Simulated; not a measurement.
# C3H5AlO4 (SMILES [OH][Al-]1([OH])[O]C=CC=[O+]1): what the fields show

Input file:

```
crystal:
  periodic: [false, false, false]
  atoms:
    - symbol: C
      position_ang: [-0.878080, 0.740815, -1.262731]
    - symbol: C
      position_ang: [-1.375170, -0.561107, -1.169983]
    - symbol: C
      position_ang: [-0.909323, -1.437933, -0.187732]
    - symbol: Al
      position_ang: [1.012291, 0.361647, 0.769574]
    - symbol: O
      position_ang: [0.921275, 1.114927, 2.293718]
    - symbol: O
      position_ang: [2.543390, 0.013665, 0.109131]
    - symbol: O
      position_ang: [0.019073, 1.241341, -0.522508]
    - symbol: O
      position_ang: [-0.015445, -1.175722, 0.669961]
    - symbol: H
      position_ang: [0.138700, 1.367344, 2.780361]
    - symbol: H
      position_ang: [3.362246, 0.226244, 0.556517]
    - symbol: H
      position_ang: [-1.295942, 1.412327, -2.033093]
    - symbol: H
      position_ang: [-2.151349, -0.890433, -1.859997]
    - symbol: H
      position_ang: [-1.351365, -2.447914, -0.128319]
basis:
  gaussian:
    orbitals: def2-SVPD
output: {forces: true, orbitals: {seedname: orbitals}}
hamiltonian:
  xc: {name: PBE0}
```

Run with:

```sh
dft run input.yaml --threads 2 --pin off --max-ram 6090MiB --events-out events.jsonl --progress --plain --runs-dir runs
```

Geometry: PBE0-D4/def2-SVP.

Computed with an electronic-structure code, isolated molecule in a Gaussian basis; Kohn-Sham density functional theory, functional PBE0.

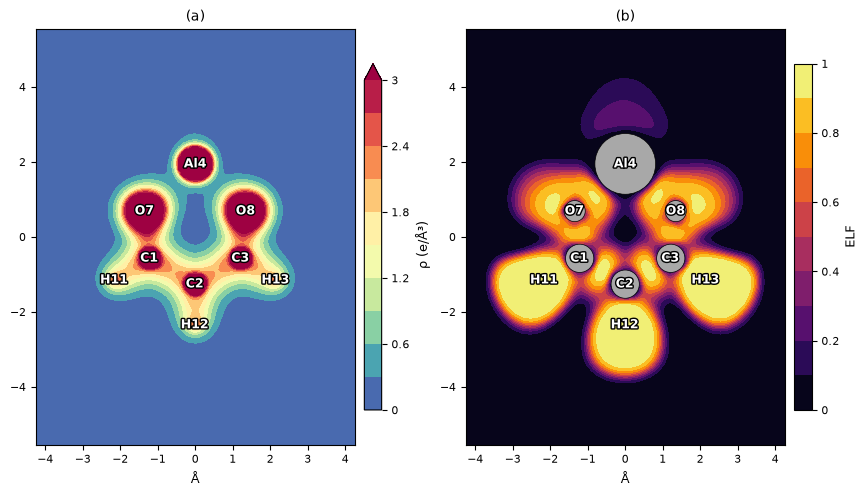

Figure 1. (a) electron density; (b) ELF on the plane of atoms C2, C1 and O7. Grey discs cover the atomic cores in the ELF map.

Q: Interpret the plot.

A: Atoms in the plane: C, Al, O and H.
C–O (1.27 Å): ρ at the midpoint is about 2.9 e/Å³; the ELF peaks at about 0.90 between the atoms: a polar covalent bond.
C–C (1.40 Å): the density is about 2.1 e/Å³ at the midpoint; the ELF peaks at about 0.95 between the atoms: a covalent bond.
Al–O (1.85 Å): the density is about 0.59 e/Å³ at the midpoint; the ELF peaks at about 0.90 in the valence shell of O, 0.6 Å from its nucleus, and is about 0.45 at the midpoint.
C–H (1.09 Å): ρ is about 1.9 e/Å³ halfway; the ELF climbs to about 1 towards the hydrogen, as it does in any bond to H (a covalent bond by its length).
The ELF also peaks beside O7 and O8, away from the bonds: lone-pair regions.

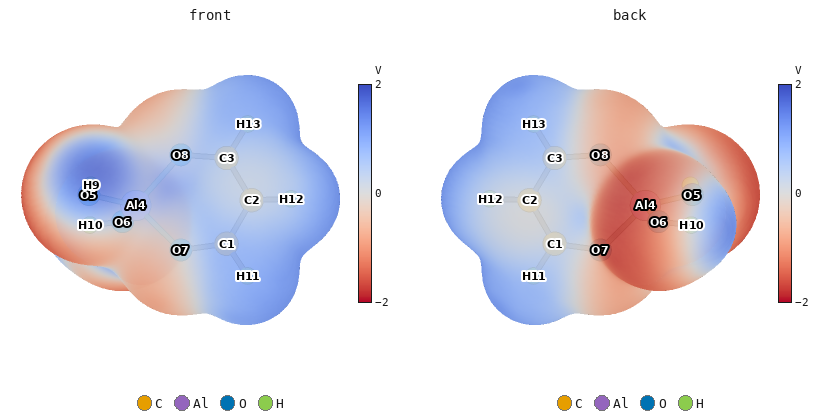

Figure 2. The electrostatic potential painted on the density surface at 0.001 e/bohr³, seen from the front and from behind; red is negative and blue positive.

Q: Describe the electrostatic potential map.

A: The most negative region (about −1.7 V) lies over O6, the most positive (about +1.5 V) over H9. O6 is a likely acceptor of a hydrogen bond.

Q: What dipole moment does the calculation give?

A: Its dipole moment is 4.32 D.

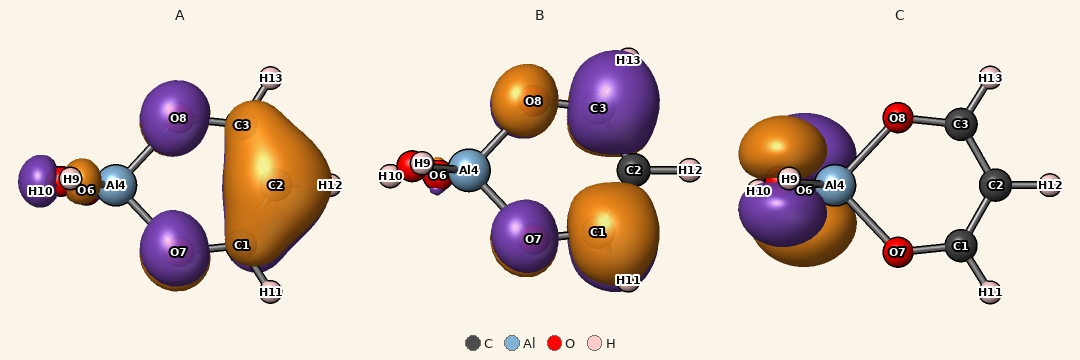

Figure 3. Three frontier orbitals at ±0.1 Å⁻³ᐟ² (orange and purple are the two phases), in no order.

Q: Order the three orbitals by energy and name them.

A: C is the HOMO−1 (−8.37 eV). By Hirshfeld shares it lies mainly on O6 (about 60 %) and O5 (about 25 %). A is the HOMO (−7.92 eV). Its weight (Hirshfeld) is mainly on C2 (about 35 %), O8 (about 15 %), O7 (about 15 %), C1 (about 10 %) and C3 (about 10 %). B is the LUMO (−2.51 eV). Its weight (Hirshfeld) is mainly on C1 (about 25 %), C3 (about 25 %), O7 (about 15 %), O8 (about 15 %) and C2 (about 10 %).

Q: What is the HOMO–LUMO gap?

A: 5.41 eV between the orbital energies.

Run time: the run behind this (13 atoms in its input) took 13 s of wall time on 2 threads of Arm Neoverse V1. The host was shared, and the program was a development build.
